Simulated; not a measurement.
**H-SiSi-F chair bilayer (AA) in a perpendicular field**

Wanted: the out-of-plane response of the H-SiSi-F chair bilayer (AA). A positive field points along +c.

Program: an electronic-structure code. Level of theory: plane-wave DFT, RPBE-D3(BJ), built-in PAW, in the first sound run; inputs show where later runs differ. Results are calculated unless marked as measured.

## Step 1: The starting structure

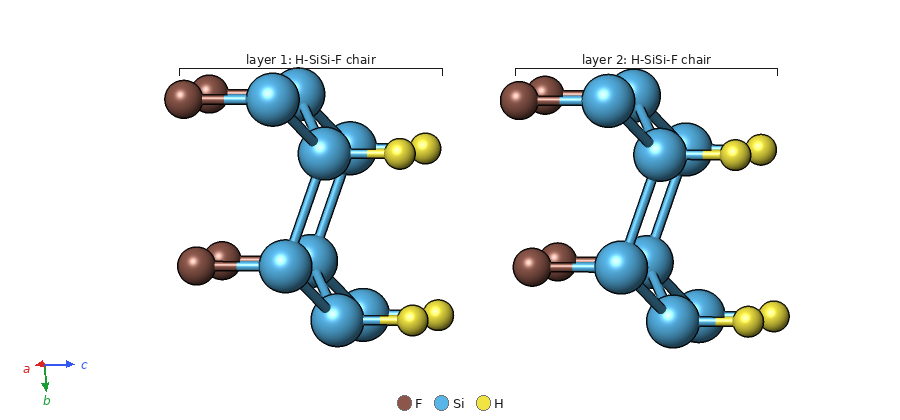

The cell as given, from the side, with the c axis across the page (fluorine brown, silicon blue, hydrogen yellow). 2×2×1 cells are drawn.

The cell holds 8 atoms: 2 F, 4 Si and 2 H. Cell: a = 3.663 Å, b = 3.663 Å, c = 28.180 Å, α = 90.0°, β = 90.0°, γ = 120.0°. Regions: layer 1: H-SiSi-F chair, 4 atoms (1 F, 2 Si and 1 H); layer 2: H-SiSi-F chair, 4 atoms (1 F, 2 Si and 1 H). Vacuum lies along c.

## Step 2: Relaxation

The starting cell is a guess, so the in-plane lattice and the atoms are relaxed first, with the slab cut off from its images along the normal. The program lengthens the vector along the normal by itself, so c and the volume that it reports differ from the typed ones.

input.yaml

```yaml
crystal:
  lattice:
    - [3.663, 0.0, 0.0]
    - [-1.8315, 3.1722510541, 0.0]
    - [0.0, 0.0, 28.18]
  atoms:
    - { symbol: F, position: [0.6666666667, 0.3333333333, 0.3193754436] }
    - { symbol: Si, position: [0.6666666667, 0.3333333333, 0.378992193] }
    - { symbol: Si, position: [0.3333333333, 0.6666666667, 0.4052519517] }
    - { symbol: H, position: [0.3333333333, 0.6666666667, 0.4556422995] }
    - { symbol: F, position: [0.6666666667, 0.3333333333, 0.5443577005] }
    - { symbol: Si, position: [0.6666666667, 0.3333333333, 0.60397445] }
    - { symbol: Si, position: [0.3333333333, 0.6666666667, 0.6302342087] }
    - { symbol: H, position: [0.3333333333, 0.6666666667, 0.6806245564] }
  periodic: [true, true, false]
kpoints:
  mp_grid: { grid: [12, 12, 1] }
hamiltonian:
  xc: rpbe
  dispersion: d3bj
scf:
  occupations: { method: fermi_dirac, width: 0.05 }
  convergence: { dr2_threshold: 1.0e-09 }
relax:
  f_tol: 0.004
  max_steps: 90
  cell: {}
output:
  write_potential: true
  write_density: true
  volumetric_format: npy
```

Command:

```sh
$ dft run input.yaml --threads 2 --pin off --max-ram 3072MiB --backend cpu --events-out ev --progress --plain --runs-dir out
```

Numbers of over 12 decimals in the logs are rounded to 6 here.

Output:

```text
Warning: crystal.periodic: the lattice vector that does not repeat stood 0.000° off the slab's normal, 28.180 Å along it as the deck builds it. The run solves the slab on a vector along the normal, 44.160 Å long, with every atom where it was (on the deck's vector they left 18.00 Å outside them, and the widest stretch free of ions among them is 2.50 Å). A fractional position that the run reports is one of the run's ce [...]
Warning: relax.cell: scf.convergence.dr2_threshold = 1e-9 eV is looser than the 1.96448023317e-10 eV advised for a relaxation that steers and ends on the stress (1e-10 eV for each atom of the cell: 8, times the square of relax.cell.stress_2d_tol = 0.05 N/m over 20.2 Å (the atoms' height at the walk's start and 5 Å past either face), 2.478e-2 GPa, over a crystal's default 0.05). What an SCF threshold leaves in a stress goes as its square root, and in the free energy as the threshold itself, and one threshold admits the most on a small cell: [figures from the program's tests cut] Set scf.convergence.dr2_threshold to 1.96448023317e-10 eV or tighter. [rest of the remark cut]
crystal.periodic: the lattice vector that does not repeat stood 0.000° off the slab's normal, 28.180 Å along it as the deck builds it. The run solves the slab on a vector along the normal, 44.160 Å long, with every atom where it was (on the deck's vector they left 18.00 Å outside them, and the widest stretch free of ions among them is 2.50 Å). A fractional position that the run reports is one of the run's cell, which [...]
Engine: dft, x86_64-unknown-linux-gnu
Pseudopotentials: kind: paw
Pseudopotential: F, paw, valence charge 7, recommended cutoff 420 eV (normal), F.paw
Pseudopotential: Si, paw, valence charge 4, recommended cutoff 420 eV (normal), Si.paw
Pseudopotential: H, paw, valence charge 1, recommended cutoff 420 eV (normal), H.paw
Functional definition: RPBE
  parameter kappa = 0.804
  parameter beta = 0.066725
  exchange = rpbe_x(kappa = kappa, mu = beta*pi^2/3)
  correlation = pbe_c(beta = beta)
Crystal: 8 atoms, lattice volume = 513.137 Å³
Basis set: ecut = 420 eV, 9951 PW (Γ), exchange–correlation on 50×50×600 points (8 copies of the dense FFT grid, shifted against one another)
Bands: 24, of which v1, the nominal top of the filled ones, is band 16 counted from 1 (15 counted from 0)
Symmetry: 6 space group operations
Space group: P3m1 (ITA 156), of the structure as read, at distance tolerance 8.0e-5 Å
k-points: 19 of 144 (time reversal used)
Non-local potential: F, projectors of the file, l = 0: 2, l = 1: 2, l = 2: 1
Non-local potential: Si, projectors of the file, l = 0: 2, l = 1: 2, l = 2: 2
Non-local potential: H, projectors of the file, l = 0: 2, l = 1: 1
PAW form: soft (Blöchl's): semilocal exchange-correlation on the pseudo side does not see the compensation charge
PAW frozen core: F, regenerated for the run's functional, and the local potential with it (the file was generated under x = pbe(κ = 0.804, μ = 0.219515), c = pbe(β = 0.066725))
PAW frozen core: Si, regenerated for the run's functional, and the local potential with it (the file was generated under x = pbe(κ = 0.804, μ = 0.219515), c = pbe(β = 0.066725))
PAW one-centre angular grid: F, 110 points (default); XC on 64 Gauss nodes
PAW one-centre angular grid: Si, 110 points (default); XC on 64 Gauss nodes
PAW one-centre angular grid: H, 110 points (default); XC on 64 Gauss nodes
Initial density: superposition of atomic densities (neutral atoms: chi_scale 0, normalization atom), corrected by the library's trained network
Initial wavefunctions: pseudopotential atomic-orbital guess
Functional: x = rpbe, c = pbe(β = 0.066725)
SCF iter   1: F=—  HF=-4213.103564 eV  |F-HF|=—  |Δ(HF+E_count)|=         —  Δρ=2.30e-3  dr2=6.08e-2  ethr=1.77e-3  ⟨swp⟩=13.5  Hψ=4038  notcnv=0  defer=12
preconditioner: auto → LDOS  [metal: Δε(μ)=0.067 eV  Ē_g=9.287 eV  σ=0.050 eV  W_gap=0.30  n_scr=24 (ndim 8)  ℏωp=8.7 eV  f_vac=0.720  D(μ)=0.19/eV (n_scr^D=2)  β→1.0]
SCF iter   2: F=—  HF=-4213.122563 eV  |F-HF|=—  |Δ(HF+E_count)|=   1.90e-2  Δρ=2.33e-3  dr2=1.59e-1  ethr=1.90e-4  ⟨swp⟩=5.5  Hψ=1465  notcnv=0  defer=41  recentre
SCF iter   3: F=—  HF=-4213.091890 eV  |F-HF|=—  |Δ(HF+E_count)|=   3.07e-2  Δρ=7.18e-4  dr2=6.86e-3  ethr=1.90e-4  ⟨swp⟩=4.3  Hψ=1001  notcnv=0  defer=41
SCF iter   4: F=—  HF=-4213.092265 eV  |F-HF|=—  |Δ(HF+E_count)|=   3.75e-4  Δρ=6.68e-4  dr2=4.66e-3  ethr=2.14e-5  ⟨swp⟩=3.9  Hψ=1121  notcnv=0  defer=40
SCF iter   5: F=—  HF=-4213.091338 eV  |F-HF|=—  |Δ(HF+E_count)|=   9.27e-4  Δρ=7.84e-5  dr2=1.01e-4  ethr=1.46e-5  ⟨swp⟩=2.4  Hψ=712  notcnv=0  defer=38
SCF iter   6: F=—  HF=-4213.091344 eV  |F-HF|=—  |Δ(HF+E_count)|=   5.85e-6  Δρ=3.60e-5  dr2=6.76e-6  ethr=3.16e-7  ⟨swp⟩=3.3  Hψ=946  notcnv=0  defer=38
SCF iter   7: F=—  HF=-4213.090676 eV  |F-HF|=—  |Δ(HF+E_count)|=   6.68e-4  Δρ=1.59e-5  dr2=1.65e-6  ethr=2.11e-8  ⟨swp⟩=2.9  Hψ=887  notcnv=0  defer=38
SCF iter   8: F=—  HF=-4213.090671 eV  |F-HF|=—  |Δ(HF+E_count)|=   5.29e-6  Δρ=3.21e-6  dr2=4.54e-8  ethr=5.14e-9  ⟨swp⟩=2.4  Hψ=785  notcnv=0  defer=38
SCF iter   9: F=—  HF=-4213.090671 eV  |F-HF|=—  |Δ(HF+E_count)|=   1.38e-7  Δρ=1.00e-6  dr2=4.60e-9  ethr=1.42e-10  ⟨swp⟩=3.1  Hψ=952  notcnv=0  defer=38
SCF iter  10: F=-4213.090671 eV  HF=-4213.090671 eV  |F-HF|=3.90e-9  |Δ(HF+E_count)|=   2.22e-8  Δρ=4.36e-7  dr2=9.99e-10  ethr=3.13e-12  ⟨swp⟩=11.7  Hψ=3408  notcnv=0
SCF 1 converged in 10 iterations: F = -4213.090671 eV  dr2 = 9.99e-10
  greatest PAW one-centre occupation: 0.934 electrons in one spin orbital (limit 2), on the F atom at site 0 (counted from 0), in its partial waves of l = 0
relax step   1: F+E_penalty+E_count = -4213.09067122 eV  Δ(F+E_penalty+E_count) = +0.000e0 eV  max|allowed force component| = 2.138e0 eV/Å  Δτ_max = 0.0000 Å  P = +8.623 N/m  Ω = 513.137 Å³  fix = [c, alpha, beta]  reactions: c +0.000 N/m  (10 SCF iters, accepted)
Crystal: 8 atoms, lattice volume = 538.372 Å³
Basis set: ecut = 420 eV, 10551 PW (Γ), exchange–correlation on 50×50×600 points (8 copies of the dense FFT grid, shifted against one another)
Initial density: handed on by an earlier stage of this run
Initial wavefunctions: those handed on with the density
iter 1 solved again at ethr=1.08e-3 eV; its pass at ethr=3.10e-3 eV (dr2=3.44e-1 eV) is discarded
SCF iter   1: F=—  HF=-4213.500215 eV  |F-HF|=—  |Δ(HF+E_count)|=         —  Δρ=1.14e-2  dr2=3.52e-1  ethr=1.08e-3  ⟨swp⟩=1.9  Hψ=3542  notcnv=0
[...]
relax step   6: F+E_penalty+E_count = -4213.55542757 eV  Δ(F+E_penalty+E_count) = -2.854e-2 eV  max|allowed force component| = 6.092e-3 eV/Å  Δτ_max = 0.0000 Å  P = +0.476 N/m  Ω = 557.926 Å³  fix = [c, alpha, beta]  reactions: c +0.000 N/m  stress off target by 4.76e-1 N/m on what of the cell is left free  SCF on the basis re-selected at this cell (its energy is not comparable with the rows above)  (8 SCF iters)
[...]
relax step   7: F+E_penalty+E_count = -4213.55568526 eV  Δ(F+E_penalty+E_count) = -2.577e-4 eV  max|allowed force component| = 9.433e-3 eV/Å  Δτ_max = 0.0135 Å  P = +0.103 N/m  Ω = 561.106 Å³  energy of the carried Pulay correction = -1.024e-3 eV  fix = [c, alpha, beta]  reactions: c +0.000 N/m  (10 SCF iters, accepted)
[...]
relax step   8: F+E_penalty+E_count = -4213.55548267 eV  Δ(F+E_penalty+E_count) = +2.026e-4 eV  max|allowed force component| = 9.142e-4 eV/Å  Δτ_max = 0.0008 Å  P = +0.001 N/m  Ω = 561.895 Å³  energy of the carried Pulay correction = -1.286e-3 eV  fix = [c, alpha, beta]  reactions: c +0.000 N/m  (7 SCF iters, accepted)
iter 1 solved again at ethr=1.79e-6 eV; its pass at ethr=3.10e-3 eV (dr2=5.74e-4 eV) is discarded
SCF iter   1: F=—  HF=-4213.557097 eV  |F-HF|=—  |Δ(HF+E_count)|=         —  Δρ=3.01e-5  dr2=7.17e-7  ethr=1.79e-6  ⟨swp⟩=4.4  Hψ=5461  notcnv=0
eigensolver tolerance schedule: the retry pair's looser diagonalisation over-reported the residual by 799.78 of it (diagonalisation noise at 0.86 of the residual, at the tolerance the schedule requests for it); recorded, not acted on — ethr = c·dr2/N_el stays at c = 1.0e-1
preconditioner: auto → LDOS  [insulator: Δε(μ)=0.294 eV  Ē_g=9.257 eV  σ=0.050 eV  W_gap=0.66  n_scr=22 (ndim 8)  ℏωp=8.3 eV  f_vac=0.733  D(μ)=0.23/eV (n_scr^D=2)  ε∞_Penn≈1.8  β→1.0]
SCF iter   2: F=—  HF=-4213.556801 eV  |F-HF|=—  |Δ(HF+E_count)|=   2.96e-4  Δρ=2.64e-5  dr2=2.82e-6  ethr=2.24e-9  ⟨swp⟩=4.7  Hψ=1626  notcnv=0
SCF iter   3: F=—  HF=-4213.556801 eV  |F-HF|=—  |Δ(HF+E_count)|=   3.52e-7  Δρ=6.88e-6  dr2=1.96e-7  ethr=2.24e-9  ⟨swp⟩=2.2  Hψ=784  notcnv=0
SCF iter   4: F=—  HF=-4213.556800 eV  |F-HF|=—  |Δ(HF+E_count)|=   3.30e-7  Δρ=2.27e-6  dr2=4.64e-8  ethr=6.13e-10  ⟨swp⟩=2.5  Hψ=804  notcnv=0
SCF iter   5: F=—  HF=-4213.556801 eV  |F-HF|=—  |Δ(HF+E_count)|=   2.64e-7  Δρ=1.18e-6  dr2=1.20e-8  ethr=1.45e-10  ⟨swp⟩=3.2  Hψ=925  notcnv=0
SCF iter   6: F=—  HF=-4213.556801 eV  |F-HF|=—  |Δ(HF+E_count)|=   3.94e-8  Δρ=3.89e-7  dr2=1.33e-9  ethr=3.76e-11  ⟨swp⟩=2.7  Hψ=674  notcnv=0
iter 7 met the thresholds in force, and the SCF goes on: an eigenvalue changes by 5.10 meV, over its tolerance of 1.04 meV (output.eigenvalues, Limitations)
SCF iter   7: F=-4213.556801 eV  HF=-4213.556801 eV  |F-HF|=1.77e-8  |Δ(HF+E_count)|=   2.76e-9  Δρ=1.05e-7  dr2=5.73e-11  ethr=3.13e-12  ⟨swp⟩=15.5  Hψ=3631  notcnv=0
SCF iter   8: F=-4213.556801 eV  HF=-4213.556801 eV  |F-HF|=2.09e-11  |Δ(HF+E_count)|=   1.76e-8  Δρ=2.68e-8  dr2=3.11e-12  ethr=1.00e-12  ⟨swp⟩=8.7  Hψ=2728  notcnv=0
SCF 9 converged in 8 iterations: F = -4213.556801 eV  dr2 = 3.11e-12
relax step   9: F+E_penalty+E_count = -4213.55680074 eV  Δ(F+E_penalty+E_count) = -1.318e-3 eV  max|allowed force component| = 1.020e-3 eV/Å  Δτ_max = 0.0000 Å  P = +0.010 N/m  Ω = 561.895 Å³  fix = [c, alpha, beta]  reactions: c +0.000 N/m  stress off target by 1.03e-2 N/m on what of the cell is left free  SCF on the basis re-selected at this cell (its energy is not comparable with the rows above)  (8 SCF iters)
basis re-selected at this cell: Δ(F+E_penalty+E_count) = -1.318e-3 eV, ΔP = +0.009 N/m vs the last step (what re-selecting the basis moved, of the pressure what is left beyond the Pulay correction that the steps carried, after the strain that the cell walked since its last selection, with what the two solves' SCF thresholds leave and, on support functions, any second-order correction that the steps lacked; it is no m [...]
WARN: The output density's exchange-correlation potential varies sharply where the density is thin. Do not read a vacuum level from v_tot or v_xc, or from such a field of the output density. On a cell that repeats whose density bears no net charge and no dipole along the vacuum's axis use v_es (v_loc + v_h of the components); under efield.dipole_correction with no amplitude use v_es + v_field, which holds any externa [...]
SCF converged after 8 iterations
an eigenvalue changed by more than its tolerance at an iteration that met the thresholds in force, so the SCF went on 1 time: the last check found none over its tolerance
Free energy (F): -4213.556801 eV
Harris-Foulkes:  -4213.556801 eV  (|F-HF|=2.09e-11)
Internal energy: -4213.554803 eV  (E = F + TS)
E sigma→0 (E₀):  -4213.555802 eV
Entropy (-TS):   -0.001998 eV (-0.250 meV/atom)
Fermi energy:    -4.836767 eV
--- Per-component energies (eV) ---
  E_band       = -421.728673
  E_kinetic    = 605.878844
  E_local      = -55854.507173  (includes V_loc(G=0)·N_el)
  E_nonlocal   = 249.034831
  E_hartree    = 27566.854587
  E_xc         = -400.163071
  E_vxc        = -414.661392  (∫ρ·V_xc dr)
  E_paw        = -2468.224632  (= ΣΔE_a)
  E_vpaw       = -141.184628  (= ΣTr[D̂ρ^β])
  E_aug_tail   = 0.001704  (compensation charges beyond the density's cutoff)
  E_ewald      = 26091.441302
  E_disp       = -3.729644  (pairwise vdW)
  E_core_change = -0.141551  (= ΣΔE_core)
  E_smearing   = -0.001998  (= −TS)
  E_closure    = -0.000000  (closes the sum)
  Σ components = -4213.556801   (vs F -4213.556801, Δ=0.00e0)
--- Forces (eV/Å), atoms counted from 1 ---
  atom   1  F     -0.00000000    -0.00000000    -0.00070521
  atom   2  Si     0.00000000     0.00000000     0.00025970
  atom   3  Si    -0.00000000    -0.00000000    -0.00061381
  atom   4  H     -0.00000000    -0.00000000     0.00081265
  atom   5  F     -0.00000000    -0.00000000    -0.00100118
  atom   6  Si     0.00000000     0.00000000     0.00101968
  atom   7  Si    -0.00000000    -0.00000000     0.00018047
  atom   8  H     -0.00000000    -0.00000000     0.00004227
  max |Σ_I F_I| component: 5.42e-6 eV/Å
--- 2D stress c σ (N/m, compression-positive) ---
        0.010343      -0.000000      -0.000000
       -0.000000       0.010343      -0.000000
       -0.000000      -0.000000       0.000000
  P = ½ c Tr σ = 0.0103 N/m
--- Band table (eV; the first three rows and the last of 19) ---
  k-point 0: bands = [... 12 lower, -6.5928, -6.5928, -4.8797, -4.8797, -4.8711, -3.1596, -2.8061, -2.6931, ... 4 higher]
  k-point 1: bands = [... 12 lower, -7.1922, -6.7409, -5.4767, -5.0277, -4.5577, -2.8772, -2.8194, -2.5025, ... 4 higher]
  k-point 2: bands = [... 12 lower, -8.2268, -7.0728, -6.5060, -5.3593, -4.2662, -3.0432, -2.5433, -2.0419, ... 4 higher]
  k-point 18: bands = [... 12 lower, -9.6366, -9.4180, -7.9125, -7.6974, -2.9241, -1.7779, -1.1982, -1.1017, ... 4 higher]
  the weakly bound empty levels are not read free of the cell's end (no_gap_told)
--- Relaxed structure (7 steps of the walk, 7 accepted, 2 SCFs on fresh bases) ---
  F+E_penalty+E_count = -4213.55680074 eV   max|allowed force component| = 1.020e-3 eV/Å   (the final SCF, on the basis selected at the relaxed cell)
  cell:  # Å, volume = 561.8953 Å³
    - [3.833080, 0, 0]
    - [-1.916540, 3.319544, 0]
    - [0, 0, 44.159999997408]
  atoms:
    - { symbol: F, position: [0.666667, 0.333333, 0.211169] }
    - { symbol: Si, position: [0.666667, 0.333333, 0.248028] }
    - { symbol: Si, position: [0.333333, 0.666667, 0.264464] }
    - { symbol: H, position: [0.333333, 0.666667, 0.298359] }
    - { symbol: F, position: [0.666667, 0.333333, 0.341258] }
    - { symbol: Si, position: [0.666667, 0.333333, 0.378140] }
    - { symbol: Si, position: [0.333333, 0.666667, 0.394436] }
    - { symbol: H, position: [0.333333, 0.666667, 0.428458] }
```

It took 96 s on 2 threads of Intel Xeon 6975P-C (Granite Rapids), shared host; peak memory 0.82 GiB; 2.7 min of CPU time.

The steps of the relaxation:

```
step  energy less that of the first step (eV)  largest force component (eV/Å)  volume (Å³)
   1                                   0.0000                          2.1380       513.14
   2                                  -0.3517                          1.0581       538.37
   3                                  -0.4328                          0.1744       558.45
   4                                  -0.4352                          0.0876       557.37
   5                                  -0.4362                          0.0028       557.93
  6*                                  -0.4648                          0.0061       557.93
   7                                  -0.4650                          0.0094       561.11
   8                                  -0.4648                          0.0009       561.90
  9*                                  -0.4661                          0.0010       561.90
```

Relaxation steps marked * repeat the geometry before them on a plane-wave basis chosen anew for their cell, so energy and pressure can jump there.

Forces are held to the 6 operations that the run works with; a distortion that breaks them can't arise in this run.

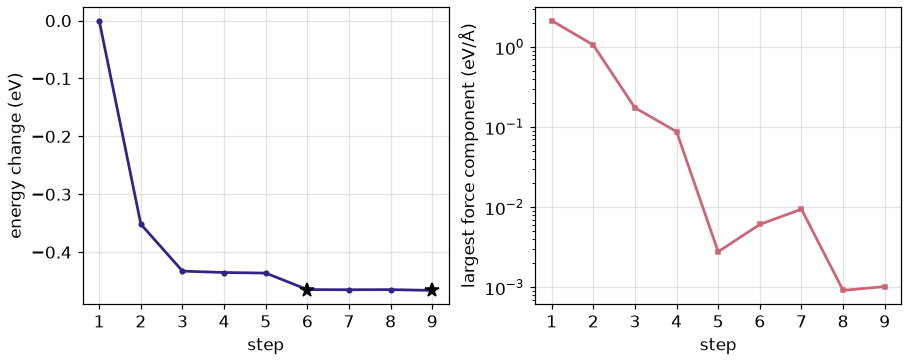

Energy and largest force along the relaxation. Stars mark steps on a basis chosen anew.

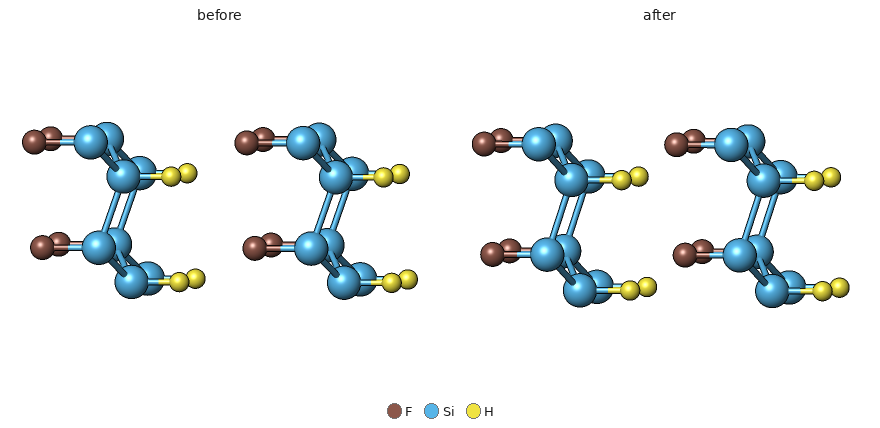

Before and after, at one scale.

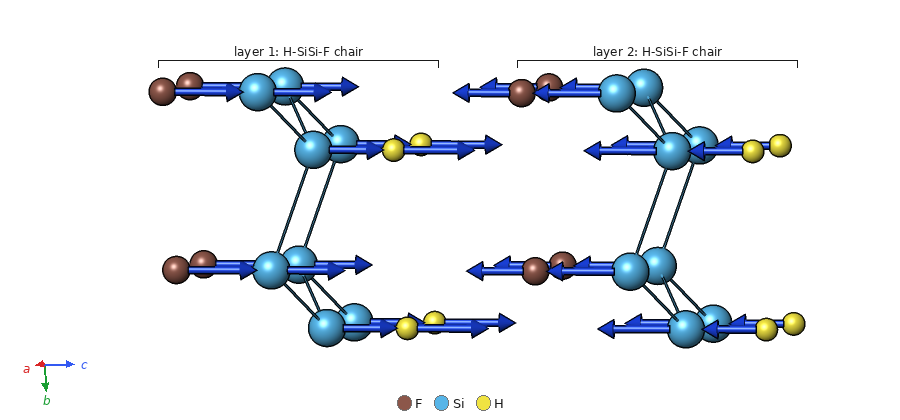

Displacements in the relaxation, exaggerated, measured against the changing cell; the longest in the cell stands for 0.34 Å. 2×2×1 cells are drawn.

```
cell as run  before  after  change
      a (Å)   3.663  3.833  +4.6 %
      b (Å)   3.663  3.833  +4.6 %
```

The atoms that moved most (Å, along periodic axes as changes of fractional coordinates times the final cell, across vacuum about the mean position):

```
atom     dx     dy      dz  length
 Si7  0.000  0.000  -0.342   0.342
  H4  0.000  0.000   0.336   0.336
  F1  0.000  0.000   0.325   0.325
 Si6  0.000  0.000  -0.321   0.321
 Si2  0.000  0.000   0.273   0.273
  F5  0.000  0.000  -0.270   0.270
  H8  0.000  0.000  -0.259   0.259
 Si3  0.000  0.000   0.259   0.259
```

This step gave:

```
energy at zero smearing : -4213.5558 eV
```

The lattice constant a goes from 3.663 to 3.833 Å.

(Part 1 of 3 ends here.)

[Logs are printed without paths, hosts, clocks, repeated set-up lines and the standing remarks that a program may print on its own settings, such as how far it seeks lower states.]

[Hosts, paths, dates, database ids (printed as entryN), source tags and the programs' standing remarks are cut or masked in the printed files.]

[Maps of the electrostatic potential energy from the program leave out the sawtooth potential of an applied field or a dipole correction, so their vacuum need not be flat; planar profiles and work functions include it.]
